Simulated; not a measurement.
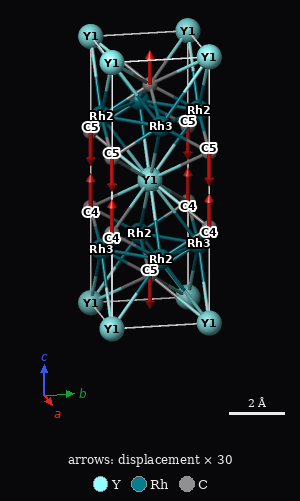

This is a relaxation of crystalline YRh2C2 (a generated structure, set up in I4/mmm). The starting structure is drawn; red arrows show the displacements (the part carried along by the change of the cell is left out), 30 times their true length.

The picture is a ball-and-stick view of the conventional cell (2 times the calculation's cell), seen slightly off an axis. Lengths and directions refer to the drawn axes.

Case: relaxed at 8 GPa.

Computed with DFT PBE, scalar-relativistic, plane waves, PAW. (plane-wave cutoff 420 eV; k-point mesh 14 × 14 × 14; occupations fermi dirac; smearing width 0.15 eV; target pressure 8 GPa; no spin polarisation; cell and atoms relaxed; force threshold 0.001 eV/Å; at most 60 steps)

> Which element moves most?

Carbon: up to 0.044 Å, against 0.000 Å for rhodium.

> What did the optimiser do to the structure, and how much energy did it gain?

The largest moves relative to the cell, 0.044 Å, are those of C4 and C5. C4 goes along +c. Rh and Y stay in place. The drawn cell changes as follows: a = b 3.654 → 3.618 Å (−1.0 %), c 10.146 → 9.847 Å (−2.9 %); the volume changes by −4.8 %. Among the contacts that change: Y1–Rh2 3.126 → 3.055 Å, Y1–C4 2.958 → 2.895 Å, Rh2–Rh3 2.584 → 2.558 Å, Rh2–C4 2.131 → 2.121 Å. The space group stays I4/mmm (No. 139). After 5 accepted moves (8 points after the start) the energy has risen by 15.8 meV per atom. With the target pressure of 8 GPa, the enthalpy E + pV changes by −17.0 meV per atom. The largest force component goes from 0.00054 to under 0.0001 eV/Å. Pressure: 0.00 GPa at the start and 8.00 GPa at the end. The line search rejected the trial step at point 4 of the run. At 2 points the geometry stayed and the basis and grid were re-selected for the new cell (energy shift of 0.8 meV per atom at most each time). The run took of the order of 2.5 core-minutes on a shared host.
